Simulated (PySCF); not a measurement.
**doublet PH+ at 6 levels**

Wanted: a comparison of 6 runs (U-wB97X-V/ccECP-cc-pVDZ, UB3LYP/ccECP-cc-pVDZ, UPBE/ccECP-cc-pVDZ, USVWN5/ccECP-cc-pVDZ, NEVPT2(3,3)/ccECP-cc-pVDZ, NEVPT2(5,5)/ccECP-cc-pVDZ) of doublet PH+. 

Program for the calculation: PySCF 2.14.0.

6 further runs of the same task are left out: 6 set aside as unsound or not needed.

## (1) The molecule

PH+: 2 atoms, total charge +1, spin state doublet. SMILES of the parent species: `[PH]`. The shape is that of a GFN2-xTB optimisation. That shape belongs to the parent species and isn't relaxed for this state.

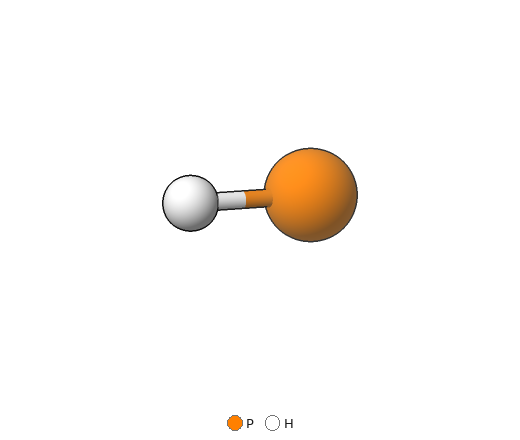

The structure, seen from a chosen angle (phosphorus orange, hydrogen white).

## (2) The energy at U-wB97X-V/ccECP-cc-pVDZ (core potential) (run 1)

The input, run.py:

```python
from pyscf import gto, dft

mol = gto.Mole()
mol.atom = '''
P        0.000000       0.000000       0.000000
H        0.000000       0.000000       1.399070
'''
mol.ecp = 'ccecp'
mol.basis = 'ccecp-cc-pvdz'
mol.charge = 1
mol.max_memory = 1860
mol.verbose = 4
mol.spin = 1
mol.build()

mf = dft.UKS(mol)
mf.xc = 'wb97x-v'
mf.nlcgrids.level = 1
mf.conv_tol = 1e-10
mf.grids.level = 5
mf.kernel()
if not mf.converged:
    mf = mf.newton().run(mf.mo_coeff, mf.mo_occ)

e_tot = mf.e_tot
print('E = %.10f Eh' % e_tot)
```

The run is started by

```
$ OMP_NUM_THREADS=1 python run.py
```

The log of the run:

```text
PySCF version 2.14.0

[INPUT] num. atoms = 2
[INPUT] num. electrons = 5
[INPUT] charge = 1
[INPUT] spin (= nelec alpha-beta = 2S) = 1
[INPUT] symmetry False subgroup None
[INPUT] Mole.unit = angstrom
[INPUT] Symbol           X                Y                Z      unit          X                Y                Z       unit  Magmom
[INPUT]  1 P      0.000000000000   0.000000000000   0.000000000000 AA    0.000000000000   0.000000000000   0.000000000000 Bohr   0.0
[INPUT]  2 H      0.000000000000   0.000000000000   1.399070000000 AA    0.000000000000   0.000000000000   2.643859129095 Bohr   0.0

nuclear repulsion = 1.89117489089181
number of shells = 8
number of NR pGTOs = 61
number of NR cGTOs = 18
basis = ccecp-cc-pvdz
ecp = ccecp

[... 43 lines left out ...]
[... the frontier-level lines of each cycle are left out ...]
[... 36 lines left out ...]
converged SCF energy = -6.67300223442106  <S^2> = 0.75341662  2S+1 = 2.0034137
E = -6.6730022344 Eh
```

Wall time 5.1 s (1 thread of Arm Neoverse V1, shared host); peak memory 0.18 GiB.

## (3) The energy at UB3LYP/ccECP-cc-pVDZ (core potential) (run 2)

The input, job.py:

```python
from pyscf import gto, dft

mol = gto.M(
    atom='''
P    0.000000   0.000000   0.000000
H    0.000000   0.000000   1.399070
''',
    max_memory=1860,
    basis='ccecp-cc-pvdz',
    ecp={'P': 'ccecp', 'H': 'ccecp'},
    charge=1,
    spin=1,
    verbose=3,
)

calc0 = dft.UKS(mol, xc='b3lyp')
calc0.conv_tol = 1e-10
calc0.grids.level = 5
calc0.kernel()
if not calc0.converged:
    calc0 = calc0.newton().run(calc0.mo_coeff, calc0.mo_occ)

e_tot = calc0.e_tot
print('Final energy', e_tot)
```

The run is started by

```
$ OMP_NUM_THREADS=1 python job.py
```

The log of the run:

```text
converged SCF energy = -6.68745697118722  <S^2> = 0.75427333  2S+1 = 2.0042688
Final energy -6.68745697118722
```

It took 1.8 s on 1 thread of Arm Neoverse V1, shared host; peak memory 0.17 GiB.

Runs 3 to 5 aren't shown in full; the table further down has their settings and results.

## (4) A single-point energy at NEVPT2(5,5)/ccECP-cc-pVDZ (core potential) (run 6)

The input, run.py:

```python
import numpy
from pyscf import gto, scf, mp, mcscf, mrpt

mol = gto.M(
    atom=[
    ('P', (0.000000, 0.000000, 0.000000)),
    ('H', (0.000000, 0.000000, 1.399070)),
],
    max_memory=1860,
    ecp={'P': 'ccecp', 'H': 'ccecp'},
    spin=1,
    charge=1,
    basis='ccecp-cc-pvdz',
    verbose=3,
)

mf = scf.ROHF(mol)
mf.conv_tol = 1e-10
mf.kernel()
if not mf.converged:
    mf = mf.newton().run(mf.mo_coeff, mf.mo_occ)

pt = mp.MP2(scf.addons.convert_to_uhf(mf)).run()
noons, natorbs = mcscf.addons.make_natural_orbitals(pt)
print('natural occupations', numpy.round(noons[:40], 4))
cas = mcscf.CASSCF(mf, 5, 5)
cas.fix_spin_(ss=0.75)
cas.natorb = True
cas.kernel(natorbs)
e_pt2 = mrpt.NEVPT(cas).kernel()
etot = cas.e_tot + e_pt2
print(f'total energy: {etot:.8f} hartree')
```

The run is started by

```
$ OMP_NUM_THREADS=1 python run.py
```

The log of the run:

```text
converged SCF energy = -6.54786037169358
E(UMP2) = -6.6209898525463  E_corr = -0.0731294808527216
E(SCS-UMP2) = -6.62778781209778  E_corr = -0.0799274404041972
natural occupations [1.9767e+00 1.9638e+00 9.9380e-01 1.8600e-02 1.5100e-02 7.6000e-03
 5.7000e-03 4.8000e-03 4.2000e-03 2.7000e-03 2.0000e-03 1.8000e-03
 1.0000e-03 8.0000e-04 7.0000e-04 3.0000e-04 1.0000e-04 0.0000e+00]
CASSCF energy = -6.58614257589145
CASCI E = -6.58614257589145  E(CI) = -8.47731746678325  S^2 = 0.7500000
Sr    (-1)',   E = -0.02779873568944
Si    (+1)',   E = -0.00000000000000
Sijrs (0)  ,   E = 0.00000000000000
Sijr  (+1) ,   E = -0.00000000000000
Srsi  (-1) ,   E = -0.00000000000000
Srs   (-2) ,   E = -0.01931742694815
Sij   (+2) ,   E = 0.00000000000000
Sir   (0)' ,   E = -0.00000000000000
Nevpt2 Energy = -0.047116162637583
total energy: -6.63325874 hartree
```

Wall time 1.5 s (1 thread of Arm Neoverse V1, shared host); peak memory 0.12 GiB.

## (5) The series

| run | level | nlc grid | integration grid | energy (Eh) | HOMO energy (eV) | LUMO energy (eV) | ⟨S²⟩ | wall time |
| --- | --- | --- | --- | --- | --- | --- | --- | --- |
| 1 | U-wB97X-V/ccECP-cc-pVDZ (core potential) | 1 | 5 | -6.673002 | -18.38 | -10.82 | 0.753 | 5.1 s |
| 2 | UB3LYP/ccECP-cc-pVDZ (core potential) | – | 5 | -6.687457 | -15.79 | -13.47 | 0.754 | 1.8 s |
| 3 | UPBE/ccECP-cc-pVDZ (core potential) | – | 5 | -6.678793 | -14.81 | -14.46 | 0.754 | 1.6 s |
| 4 | USVWN5/ccECP-cc-pVDZ (core potential) | – | 5 | -6.627858 | -14.60 | -14.58 | 0.752 | 1.7 s |
| 5 | NEVPT2(3,3)/ccECP-cc-pVDZ (core potential) | – | – | -6.629827 | – | – | – | 1.4 s |
| 6 | NEVPT2(5,5)/ccECP-cc-pVDZ (core potential) | – | – | -6.633259 | – | – | – | 1.5 s |

## (6) Summary of results

| quantity | value |
| --- | --- |
| run 6: total energy | -6.63326 Eh |

**Reading.** Totals of different functionals can't be ranked against each other. All runs together took 13 s, the longest 5.1 s.
